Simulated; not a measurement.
## CH₅OSn (charge +1): geometry relaxation

System: CH₅OSn, charge +1.
Method: RKS PBE0-D4/def2-TZVP.

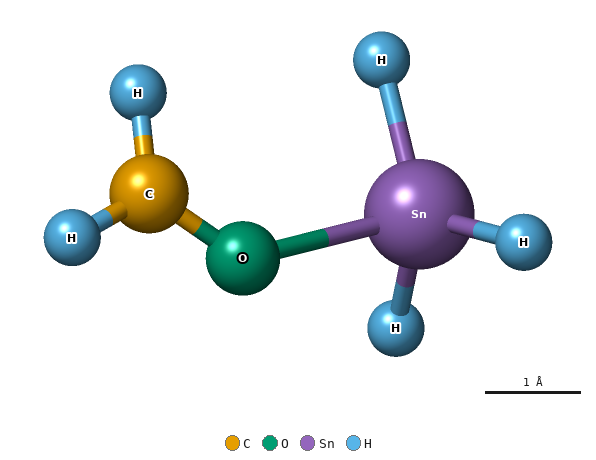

**Figure 1.** The starting structure (ball-and-stick view, seen at a tilt). Sticks mark near contacts.

Input:
```yaml
crystal:
  periodic: [false, false, false]
  atoms:
    - { symbol: C, position_ang: [-0.286615, 0.861961, -1.412833] }
    - { symbol: O, position_ang: [-0.743911, 0.197102, -0.480057] }
    - { symbol: Sn, position_ang: [0.239712, -0.789352, 1.288546] }
    - { symbol: H, position_ang: [-0.989929, 1.252949, -2.185744] }
    - { symbol: H, position_ang: [0.804689, 1.086975, -1.512023] }
    - { symbol: H, position_ang: [-0.622559, 0.080514, 2.476998] }
    - { symbol: H, position_ang: [1.845929, -0.312567, 0.92781] }
    - { symbol: H, position_ang: [-0.247305, -2.377581, 0.897303] }
total_charge: 1
basis:
  gaussian: { orbitals: def2-TZVP }
hamiltonian:
  xc: pbe0
  dispersion: d4
output:
  forces: true
relax:
  f_tol: 0.003
  max_steps: 120
```

Hardware: 1 thread of Arm Neoverse V1, 24 GiB of memory available, shared host.

Command:
```bash
dft run input.yaml --threads 1 --pin off --max-ram 2560MiB --backend cpu --events-out ev --progress --plain --runs-dir out
```

What the program printed:
```
The last accepted step is kept in [file] (removed where the run ends without a failure and the disk answers)
Engine: dft, aarch64-unknown-linux-gnu
Functional definition: PBE0
  parameter a = 0.25
  parameter kappa = 0.804
  parameter beta = 0.06672455060314922
  exchange = (1 - a)*pbe_x(kappa = kappa, mu = beta*pi^2/3) + a*exact_x
  correlation = pbe_c(beta = beta)
1012 factors; their error is unknown
mean field evaluation 1: about -8976.9308 eV, gradient 7.3e1 eV
mean field evaluation 2: about -8938.8072 eV, gradient 1.5e2 eV
mean field evaluation 4: about -8986.0876 eV, gradient 1.1e1 eV
mean field evaluation 8: about -8986.3894 eV, gradient 3.8e-1 eV
mean field evaluation 16: about -8986.3896 eV, gradient 3.8e-5 eV
mean field -8986.38957777 eV, -330.2437257893 hartree, gradient 3.8e-5 eV, S^2 0.000000; 0 other end points of the search recorded, 0 dependent functions left out
the calculation of the forces begins
reference -8986.38961383 eV, -330.2437271146 hartree; 20, 20 occupied and 122, 122 virtual orbitals, 1012 factors
relax step   1: F+E_penalty+E_count = -8986.47618439 eV  Δ(F+E_penalty+E_count) = +0.000e0 eV  max|allowed force component| = 6.610e-1 eV/Å  Δτ_max = 0.0000 Å  (26 SCF iters, accepted)
these checks for a lower state are left out or cut short: starts, cluster_reference, orbital_swaps, neighbouring_geometries, increment
1012 factors; their error is unknown
mean field -8986.43199405 eV, -330.2452845590 hartree, gradient 5.4e-6 eV, S^2 0.000000; 0 other end points of the search recorded, 0 dependent functions left out
the calculation of the forces begins
reference -8986.43202968 eV, -330.2452858684 hartree; 20, 20 occupied and 122, 122 virtual orbitals, 1012 factors
relax step   2: F+E_penalty+E_count = -8986.51976467 eV  Δ(F+E_penalty+E_count) = -4.358e-2 eV  max|allowed force component| = 2.165e-1 eV/Å  Δτ_max = 0.0530 Å  (30 SCF iters, accepted)
these checks for a lower state are left out or cut short: starts, cluster_reference, orbital_swaps, neighbouring_geometries, increment
1012 factors; their error is unknown
mean field -8986.42407243 eV, -330.2449934447 hartree, gradient 5.8e-6 eV, S^2 0.000000; 0 other end points of the search recorded, 0 dependent functions left out
the calculation of the forces begins
reference -8986.42410811 eV, -330.2449947559 hartree; 20, 20 occupied and 122, 122 virtual orbitals, 1012 factors
relax step   3: F+E_penalty+E_count = -8986.51177097 eV  Δ(F+E_penalty+E_count) = +7.994e-3 eV  max|allowed force component| = 6.146e-1 eV/Å  Δτ_max = 0.0327 Å  (32 SCF iters, rejected (line search))
these checks for a lower state are left out or cut short: starts, cluster_reference, orbital_swaps, neighbouring_geometries, increment
1012 factors; their error is unknown
mean field evaluation 32: about -8986.3650 eV, gradient 2.1e-3 eV
mean field -8986.43810830 eV, -330.2455092534 hartree, gradient 5.3e-6 eV, S^2 0.000000; 0 other end points of the search recorded, 0 dependent functions left out
the calculation of the forces begins
reference -8986.43814397 eV, -330.2455105644 hartree; 20, 20 occupied and 122, 122 virtual orbitals, 1012 factors
relax step   4: F+E_penalty+E_count = -8986.52582710 eV  Δ(F+E_penalty+E_count) = -6.062e-3 eV  max|allowed force component| = 2.883e-2 eV/Å  Δτ_max = 0.0164 Å  (32 SCF iters, accepted)
these checks for a lower state are left out or cut short: starts, cluster_reference, orbital_swaps, neighbouring_geometries, increment
1012 factors; their error is unknown
mean field -8986.43813128 eV, -330.2455100980 hartree, gradient 5.3e-6 eV, S^2 0.000000; 0 other end points of the search recorded, 0 dependent functions left out
the calculation of the forces begins
reference -8986.43816695 eV, -330.2455114089 hartree; 20, 20 occupied and 122, 122 virtual orbitals, 1012 factors
relax step   5: F+E_penalty+E_count = -8986.52584822 eV  Δ(F+E_penalty+E_count) = -2.112e-5 eV  max|allowed force component| = 4.452e-3 eV/Å  Δτ_max = 0.0015 Å  (33 SCF iters, accepted)
these checks for a lower state are left out or cut short: starts, cluster_reference, orbital_swaps, neighbouring_geometries, increment
1012 factors; their error is unknown
mean field -8986.43813571 eV, -330.2455102607 hartree, gradient 5.3e-6 eV, S^2 0.000000; 0 other end points of the search recorded, 0 dependent functions left out
the calculation of the forces begins
reference -8986.43817138 eV, -330.2455115717 hartree; 20, 20 occupied and 122, 122 virtual orbitals, 1012 factors
relax step   6: F+E_penalty+E_count = -8986.52584874 eV  Δ(F+E_penalty+E_count) = -5.204e-7 eV  max|allowed force component| = 6.914e-4 eV/Å  Δτ_max = 0.0010 Å  (32 SCF iters, accepted)
1012 factors; their error is unknown
mean field evaluation 64: about -8986.3649 eV, gradient 3.5e-1 eV
```

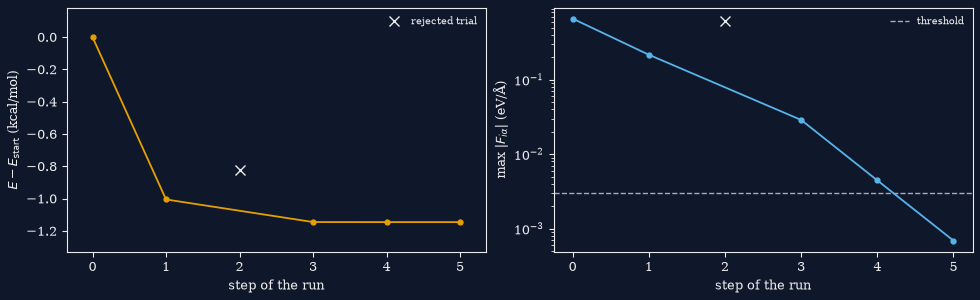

**Figure 2.** Progress of the relaxation, step by step (the first geometry is step 0 here and step 1 in the log).

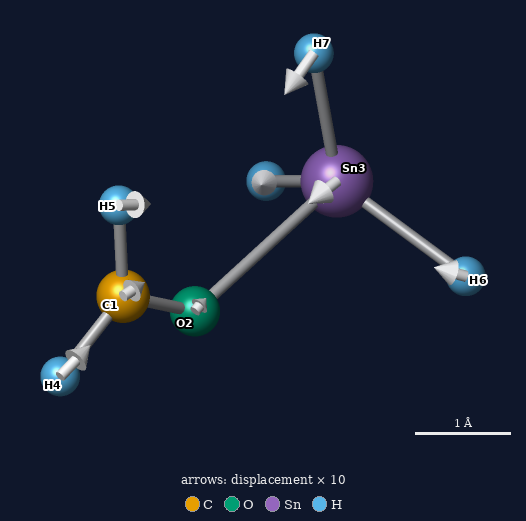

**Figure 3.** The starting structure with the displacements as white arrows, magnified 10 times (ball-and-stick view, seen at a tilt). The two geometries are laid on each other by the best rigid fit. H7 moves most after the best rigid fit: 0.055 Å. By element the largest moves are H 0.055 Å, Sn 0.045 Å, C 0.033 Å, O 0.020 Å. Among the contacts that change: O2–Sn3 2.251 → 2.187 Å, Sn3–H6 1.707 → 1.683 Å, Sn3–H7 1.714 → 1.691 Å, C1–H4 1.116 → 1.096 Å. After 5 geometry steps the energy has fallen by 1.15 kcal/mol. Largest force component: 0.66 eV/Å at the start, 0.00069 eV/Å at the end. The line search rejected the trial step at point 2 (counted from 0) and went back. (Atoms are counted from 1 in the order of the input.)

```
mean field -8986.43813571 eV, -330.2455102607 hartree, gradient 5.3e-6 eV, S^2 0.000000; 1 other end points of the search recorded, 0 dependent functions left out
the calculation of the forces begins
reference -8986.43817138 eV, -330.2455115717 hartree; 20, 20 occupied and 122, 122 virtual orbitals, 1012 factors
Total energy: -8986.52588441 eV, -330.2487349662 hartree
Atom 0 at    -0.278447     0.846047    -1.385504 Å, force     0.000691     0.000290    -0.000225 eV/Å
Atom 1 at    -0.733268     0.188126    -0.465646 Å, force    -0.000367    -0.000309     0.000171 eV/Å
Atom 2 at     0.224047    -0.768829     1.252257 Å, force     0.000228     0.000146    -0.000071 eV/Å
Atom 3 at    -0.965208     1.231211    -2.147863 Å, force    -0.000301     0.000016    -0.000085 eV/Å
Atom 4 at     0.795045     1.062525    -1.471177 Å, force    -0.000227    -0.000167     0.000329 eV/Å
Atom 5 at    -0.609337     0.082172     2.441822 Å, force    -0.000073     0.000042    -0.000089 eV/Å
Atom 6 at     1.807255    -0.296686     0.891916 Å, force     0.000154    -0.000042     0.000009 eV/Å
Atom 7 at    -0.240077    -2.344566     0.884196 Å, force    -0.000105     0.000023    -0.000039 eV/Å
Dipole moment:     0.095828     0.437262    -0.659824 e Å
```

Trajectory as extended XYZ (Å, eV, eV/Å), 6 frames, from step=1 to step=6:
```
8
Properties=species:S:1:pos:R:3:forces:R:3 step=1 energy=-8986.47618
C    -0.2866    0.8620   -1.4128   -0.2415  -0.3061   0.4248
O    -0.7439    0.1971   -0.4801    0.6610   0.5052  -0.6366
Sn    0.2397   -0.7894    1.2885   -0.1455   0.1453  -0.2617
H    -0.9899    1.2529   -2.1857    0.3815  -0.2322   0.4496
H     0.8047    1.0870   -1.5120   -0.6209  -0.1597   0.1057
H    -0.6226    0.0805    2.4770    0.1776  -0.1688  -0.2295
H     1.8459   -0.3126    0.9278   -0.3168  -0.0931   0.0697
H    -0.2473   -2.3776    0.8973    0.1046   0.3094   0.0781
8
Properties=species:S:1:pos:R:3:forces:R:3 step=2 energy=-8986.51976
C    -0.2801    0.8455   -1.3827   -0.0301   0.0127  -0.0861
O    -0.7373    0.1869   -0.4627    0.1116   0.0729  -0.0706
Sn    0.2286   -0.7706    1.2563   -0.0860   0.0407  -0.0824
H    -0.9706    1.2311   -2.1495    0.1165  -0.0522   0.1291
H     0.7985    1.0619   -1.4736   -0.1701  -0.0379   0.0405
H    -0.6029    0.0801    2.4282   -0.1017   0.0965   0.1570
H     1.7992   -0.3049    0.9041    0.2165   0.0672  -0.0536
H    -0.2354   -2.3299    0.8799   -0.0567  -0.1999  -0.0339
8
Properties=species:S:1:pos:R:3:forces:R:3 step=3 energy=-8986.51177 accepted=F
C    -0.2740    0.8202   -1.4026   -0.1055   0.6146   0.3244
O    -0.7323    0.1889   -0.4658    0.0396  -0.1859  -0.1037
Sn    0.2238   -0.7678    1.2535   -0.0028   0.0006  -0.0054
H    -0.9684    1.2463   -2.1380    0.0532  -0.2111  -0.1026
H     0.7945    1.0703   -1.4710    0.0117  -0.2175  -0.1129
H    -0.6095    0.0806    2.4430   -0.0118   0.0144   0.0115
H     1.8059   -0.2963    0.8946    0.0211   0.0064  -0.0053
H    -0.2400   -2.3423    0.8863   -0.0054  -0.0215  -0.0060
8
Properties=species:S:1:pos:R:3:forces:R:3 step=4 energy=-8986.52583
C    -0.2783    0.8459   -1.3854    0.0035  -0.0182   0.0288
O    -0.7336    0.1888   -0.4647    0.0170   0.0137  -0.0187
Sn    0.2243   -0.7687    1.2525   -0.0044   0.0018  -0.0030
H    -0.9654    1.2305   -2.1469   -0.0080   0.0087  -0.0147
H     0.7956    1.0617   -1.4722   -0.0121  -0.0040   0.0036
H    -0.6095    0.0819    2.4415   -0.0019   0.0016   0.0047
H     1.8070   -0.2964    0.8925    0.0069   0.0016  -0.0010
H    -0.2400   -2.3437    0.8827   -0.0010  -0.0053   0.0004
8
Properties=species:S:1:pos:R:3:forces:R:3 step=5 energy=-8986.52585
C    -0.2784    0.8459   -1.3854   -0.0014   0.0027  -0.0045
O    -0.7337    0.1884   -0.4655   -0.0010  -0.0025   0.0038
Sn    0.2240   -0.7687    1.2522   -0.0008  -0.0001  -0.0005
H    -0.9650    1.2316   -2.1478    0.0012  -0.0009   0.0014
H     0.7952    1.0615   -1.4711    0.0018   0.0006  -0.0002
H    -0.6094    0.0819    2.4421    0.0001   0.0000  -0.0002
H     1.8071   -0.2961    0.8917    0.0002   0.0000   0.0000
H    -0.2398   -2.3444    0.8839    0.0000   0.0002   0.0002
8
Properties=species:S:1:pos:R:3:forces:R:3 step=6 energy=-8986.52585
C    -0.2784    0.8460   -1.3855    0.0007   0.0003  -0.0002
O    -0.7333    0.1881   -0.4656   -0.0004  -0.0003   0.0002
Sn    0.2240   -0.7688    1.2523    0.0002   0.0001  -0.0001
H    -0.9652    1.2312   -2.1479   -0.0003   0.0000  -0.0001
H     0.7950    1.0625   -1.4712   -0.0002  -0.0002   0.0003
H    -0.6093    0.0822    2.4418   -0.0001   0.0000  -0.0001
H     1.8073   -0.2967    0.8919    0.0002   0.0000   0.0000
H    -0.2401   -2.3446    0.8842   -0.0001   0.0000   0.0000
```

Results in brief:

```tsv
quantity	value
outcome	converged
total energy	−8986.5259 eV
mean-field energy	−8986.4382 eV
largest force (length of the vector) at the end	0.001 eV/Å
wall time	36 s
peak memory	0.26 GiB
```
